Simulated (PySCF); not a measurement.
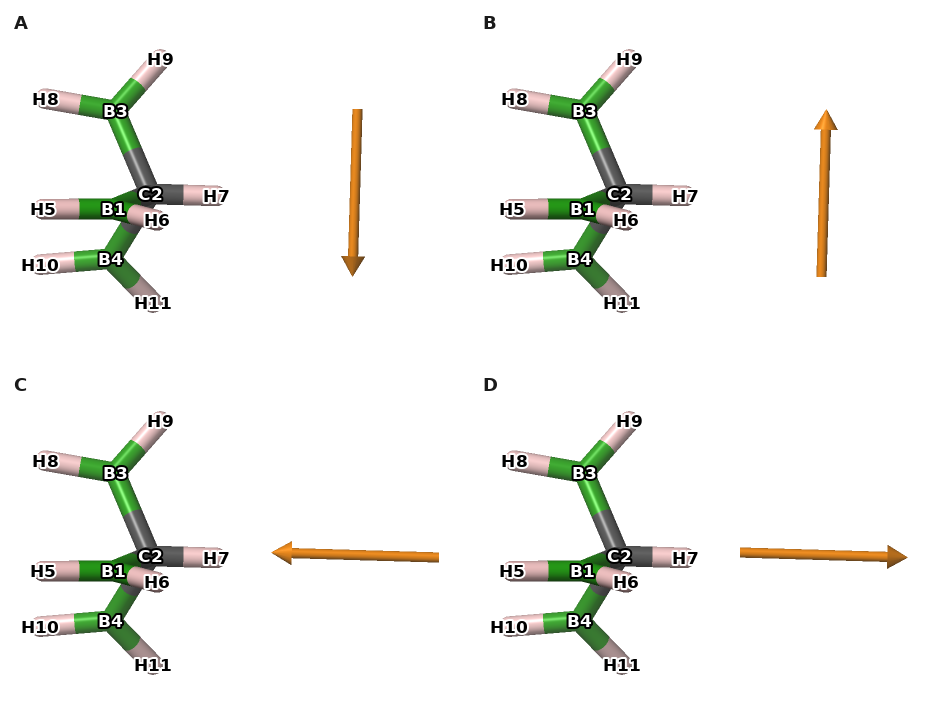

The same molecule four times, each with an arrow. The geometry was computed by an optimisation with GFN2-xTB. No frequency run is at hand to confirm it as a minimum. Properties computed with CAM-B3LYP/def2-SVPD, gas phase (PySCF 2.14.0).

### Which arrow points along the dipole moment, from the negative to the positive end?

D. The dipole moment is 0.45 D; it points from the side of H5, H8, H10 to the side of H7 (the outermost atoms at the two ends).

The geometry is semi-empirical. Around B such bond lengths and angles can be off by a tenth of an ångström or more and by several degrees, and values that hang on the shape move with them.

The TDDFT CAM-B3LYP/def2-SVPD run behind this (11 atoms in its input) took 8.3 s (wall time) on one thread of Arm Neoverse V1, with a peak memory of 0.53 GiB. The host was shared with other jobs, which can slow a run.
